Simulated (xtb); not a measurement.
# doublet ICl4: levels of theory compared

Aim: a comparison of 3 runs (GFN0-xTB, GFN1-xTB, GFN2-xTB) of doublet ICl4. 

The results are computed with xtb 6.7.1.

1 further run of the same task is left out (set aside as unsound or not needed).

## (1) The structure to begin with

The species is ICl4 (5 atoms), meant as a doublet with charge 0. SMILES of the parent species: `Cl[I-](Cl)(Cl)Cl`. Geometry: relaxed at GFN2-xTB. That shape belongs to the parent species and isn't relaxed for this state.

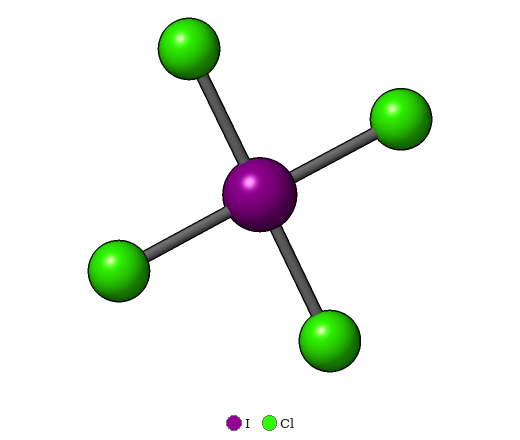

The structure, seen from a chosen angle (iodine purple, chlorine green).

## (2) Energy and gradient at GFN0-xTB (run 1)

struc.xyz reads:

```xyz
5
Cl4I
I     -0.003850     0.002810    -0.000270
Cl     2.549500    -0.030630     0.004080
Cl     0.032500     2.555560     0.007990
Cl    -2.554110     0.022690    -0.003010
Cl    -0.024050    -2.550430    -0.008790
```

Launch:

```sh
xtb struc.xyz --grad --gfn 0 --uhf 1 | tee xtb.out
```

Standard output:

```text
* xtb version 6.7.1
[...]
          :  # basis functions                  50          :
[...]
          :  # electrons                        35          :
[...]
 Zeroth order Hamiltonian       ...        0 min,  0.000 sec ( 13.586%)
[...]
         ::                     SUMMARY                     ::
         :::::::::::::::::::::::::::::::::::::::::::::::::::::
         :: total energy             -20.677865571169 Eh    ::
         :: gradient norm              0.033017302415 Eh/a0 ::
         :: HOMO-LUMO gap              3.584339710196 eV    ::
         ::.................................................::
         :: H0 energy                -20.678239556826 Eh    ::
         :: repulsion energy           0.002700715806 Eh    ::
         :: electrostat energy        -0.000000261192 Eh    ::
         :: -> Gsolv                   0.000000000000 Eh    ::
         ::    -> Gsasa                0.000000000000 Eh    ::
         ::    -> Gshift               0.000000000000 Eh    ::
         :: dispersion energy         -0.002326468957 Eh    ::
         :: short-range corr.          0.000000000000 Eh    ::
         :: add. restraining           0.000000000000 Eh    ::
         :: total charge              -0.000000000000 e     ::
         :::::::::::::::::::::::::::::::::::::::::::::::::::::
[...]
        18        1.0006           -0.4022874             -10.9468 (HOMO)
        19                         -0.2705654              -7.3625 (LUMO)
[...]
     #   Z          covCN         q      C6AA      α(0)
     1  53 I        3.510    -0.001   370.529    33.250
     2  17 Cl       0.877     0.000    97.249    15.074
     3  17 Cl       0.878     0.000    97.249    15.074
     4  17 Cl       0.878     0.000    97.246    15.074
     5  17 Cl       0.878     0.000    97.249    15.074
[...]
     #   Z sym  total        # sym  WBO       # sym  WBO       # sym  WBO
 ---------------------------------------------------------------------------
     1  53 I    3.768 --     4 Cl   0.946     3 Cl   0.942     5 Cl   0.940
                             2 Cl   0.939
     2  17 Cl   1.130 --     1 I    0.939     4 Cl   0.120
     3  17 Cl   1.133 --     1 I    0.942     5 Cl   0.120
     4  17 Cl   1.139 --     1 I    0.946     2 Cl   0.120
     5  17 Cl   1.132 --     1 I    0.940     3 Cl   0.120
 ---------------------------------------------------------------------------
[...]
          | TOTAL ENERGY              -20.677865571169 Eh   |
          | GRADIENT NORM               0.033017302415 Eh/α |
          | HOMO-LUMO GAP               3.584339710196 eV   |
           -------------------------------------------------
[...]
```

Standard error:

```text
normal termination of xtb
```

Wall time 0.042 s (1 thread of AMD EPYC 9R14 (Zen 4), shared host).

## (3) Energy and forces at GFN1-xTB (run 2)

xcontrol reads:

```
$chrg 0
$spin 1
$end
```

coord reads:

```
$coord angs
    -0.0038500     0.0028100    -0.0002700  I
     2.5495000    -0.0306300     0.0040800  Cl
     0.0325000     2.5555600     0.0079900  Cl
    -2.5541100     0.0226900    -0.0030100  Cl
    -0.0240500    -2.5504300    -0.0087900  Cl
$end
```

Launch:

```sh
xtb coord --gfn 1 --grad --input xcontrol --json > xtb.out 2> xtb.err
```

Standard output:

```text
* xtb version 6.7.1
[...]
          :  # basis functions                  50          :
[...]
          :  # electrons                        35          :
[...]
          :  Hamiltonian                  GFN1-xTB          :
[...]
          :  net charge                          0          :
          :  unpaired electrons                  1          :
[...]
   *** convergence criteria satisfied after 10 iterations ***
[...]
         ::                     SUMMARY                     ::
         :::::::::::::::::::::::::::::::::::::::::::::::::::::
         :: total energy             -20.931624383717 Eh    ::
         :: gradient norm              0.059012144270 Eh/a0 ::
         :: HOMO-LUMO gap              3.896100777715 eV    ::
         ::.................................................::
         :: SCC energy               -20.931895872382 Eh    ::
         :: -> electrostatic           0.020143521199 Eh    ::
         :: repulsion energy           0.003645595405 Eh    ::
         :: dispersion energy         -0.003374106740 Eh    ::
         :: halogen bond corr.         0.000000000000 Eh    ::
         :: add. restraining           0.000000000000 Eh    ::
         :: total charge               0.000000000038 e     ::
         :::::::::::::::::::::::::::::::::::::::::::::::::::::
[...]
        18        1.0001           -0.4577244             -12.4553 (HOMO)
        19                         -0.3145454              -8.5592 (LUMO)
[...]
     #   Z sym  total        # sym  WBO       # sym  WBO       # sym  WBO
 ---------------------------------------------------------------------------
     1  53 I    3.526 --     4 Cl   0.883     3 Cl   0.881     5 Cl   0.881
                             2 Cl   0.880
     2  17 Cl   1.351 --     1 I    0.880     4 Cl   0.274
     3  17 Cl   1.352 --     1 I    0.881     5 Cl   0.274
     4  17 Cl   1.353 --     1 I    0.883     2 Cl   0.274
     5  17 Cl   1.351 --     1 I    0.881     3 Cl   0.274
 ---------------------------------------------------------------------------
[...]
          | TOTAL ENERGY              -20.931624383717 Eh   |
          | GRADIENT NORM               0.059012144270 Eh/α |
          | HOMO-LUMO GAP               3.896100777715 eV   |
           -------------------------------------------------
[...]
```

Standard error:

```text
normal termination of xtb
```

Wall time 0.038 s (1 thread of AMD EPYC 9R14 (Zen 4), shared host).

## (4) Energy and gradient at GFN2-xTB (run 3)

in.coord reads:

```
$coord angs
    -0.0038500     0.0028100    -0.0002700  I
     2.5495000    -0.0306300     0.0040800  Cl
     0.0325000     2.5555600     0.0079900  Cl
    -2.5541100     0.0226900    -0.0030100  Cl
    -0.0240500    -2.5504300    -0.0087900  Cl
$end
```

Launch:

```sh
xtb in.coord --grad -u 1 > xtb.out
```

Standard output:

```text
* xtb version 6.7.1
[...]
          :  # basis functions                  50          :
[...]
          :  # electrons                        35          :
[...]
          :  Hamiltonian                  GFN2-xTB          :
[...]
          :  net charge                          0          :
          :  unpaired electrons                  1          :
[...]
   *** convergence criteria satisfied after 18 iterations ***
[...]
         ::                     SUMMARY                     ::
         :::::::::::::::::::::::::::::::::::::::::::::::::::::
         :: total energy             -21.955347122204 Eh    ::
         :: gradient norm              0.024604876397 Eh/a0 ::
         :: HOMO-LUMO gap              2.988273374865 eV    ::
         ::.................................................::
         :: SCC energy               -21.956695835706 Eh    ::
         :: -> isotropic ES            0.007204646295 Eh    ::
         :: -> anisotropic ES          0.001440429139 Eh    ::
         :: -> anisotropic XC          0.003024397212 Eh    ::
         :: -> dispersion             -0.006892851779 Eh    ::
         :: repulsion energy           0.001348713502 Eh    ::
         :: add. restraining           0.000000000000 Eh    ::
         :: total charge              -0.000000000000 e     ::
         :::::::::::::::::::::::::::::::::::::::::::::::::::::
[...]
        18        1.0068           -0.4329910             -11.7823 (HOMO)
        19                         -0.3231739              -8.7940 (LUMO)
[...]
     #   Z          covCN         q      C6AA      α(0)
     1  53 I        3.510     0.273   352.579    32.414
     2  17 Cl       0.877    -0.069   101.261    15.395
     3  17 Cl       0.878    -0.068   101.246    15.393
     4  17 Cl       0.878    -0.068   101.227    15.392
     5  17 Cl       0.878    -0.069   101.260    15.395
[...]
molecular dipole:
                 x           y           z       tot (Debye)
 q only:       -0.008       0.004      -0.000
   full:       -0.016       0.005       0.000       0.043
molecular quadrupole (traceless):
[...]
          | TOTAL ENERGY              -21.955347122204 Eh   |
          | GRADIENT NORM               0.024604876397 Eh/α |
          | HOMO-LUMO GAP               2.988273374865 eV   |
           -------------------------------------------------
[...]
```

Standard error:

```text
normal termination of xtb
```

Wall time 0.042 s (1 thread of AMD EPYC 9R14 (Zen 4), shared host).

## (5) All runs side by side

```tsv
run	level	energy (Eh)	dipole moment (D)	HOMO energy (eV)	LUMO energy (eV)	wall time
1	GFN0-xTB	-20.677866	0.11	-10.95	-7.36	0.042 s
2	GFN1-xTB	-20.931624	0.03	-12.46	-8.56	0.038 s
3	GFN2-xTB	-21.955347	0.04	-11.78	-8.79	0.042 s
```

## (6) What came out

| quantity | value |
| --- | --- |
| run 3: total energy | -21.95535 Eh |
| run 3: dipole moment | 0.04 D |
| run 3: HOMO energy (partly filled) | -11.78 eV |
| run 3: LUMO energy | -8.79 eV |
| run 3: dispersion energy | -18.10 kJ/mol |
| run 3: largest force on an atom | 0.638 eV/Å |
| run 3: mean polarisability (D4 model) | 94.0 bohr³ |

**Reading.** The dipole moment (its size) runs from 0.03 D (GFN1-xTB) to 0.11 D (GFN0-xTB). Force-field and semi-empirical energies have zeros of their own, so their totals don't compare. All runs together took 0.12 s, the longest 0.042 s.
